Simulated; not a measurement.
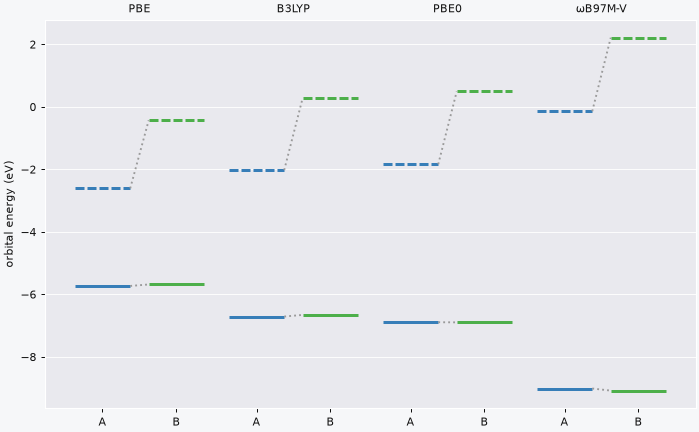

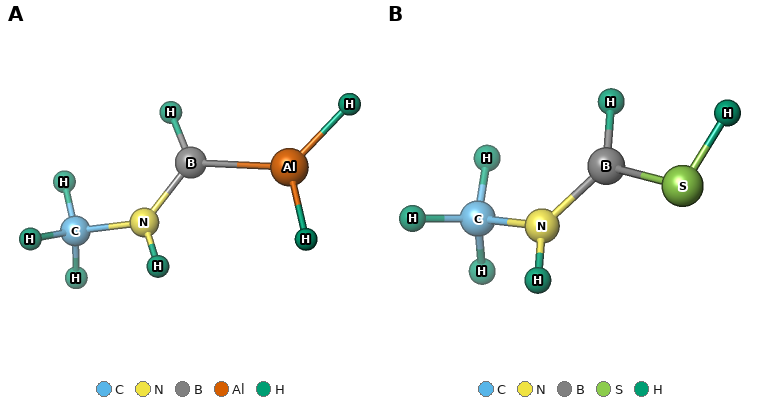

One change: A, CH₇AlBN (SMILES CN[BH][AlH2]), becomes B, CH₆BNS (SMILES CNBS). AlH₂ on B is replaced by SH. HOMO (solid) and LUMO (dashed) computed in def2-TZVPP at PBE0-D4/def2-TZVP geometries, both minima by their frequencies, gas phase. Empty levels above zero depend strongly on the basis.

Q: What does the change do to HOMO and LUMO?

A: PBE: the HOMO rises by 0.05 eV, the LUMO rises by 2.18 eV, and the separation goes from 3.12 to 5.25 eV. B3LYP: the HOMO rises by 0.05 eV, the LUMO rises by 2.31 eV, and the separation goes from 4.69 to 6.94 eV. PBE0: the HOMO hardly moves, the LUMO rises by 2.33 eV, and the separation goes from 5.06 to 7.39 eV. ωB97M-V: the HOMO falls by 0.07 eV, the LUMO rises by 2.35 eV, and the separation goes from 8.87 to 11.29 eV.

Q: Do the functionals agree on the effect?

A: They agree on the larger shifts, and differ in sign only where the shift is under 0.1 eV; the HOMO shift lies between −0.07 and 0.05 eV and the LUMO shift between 2.18 and 2.35 eV, while the separations themselves differ by up to 6.0 eV between functionals.

Note: one conformer of each flexible molecule.
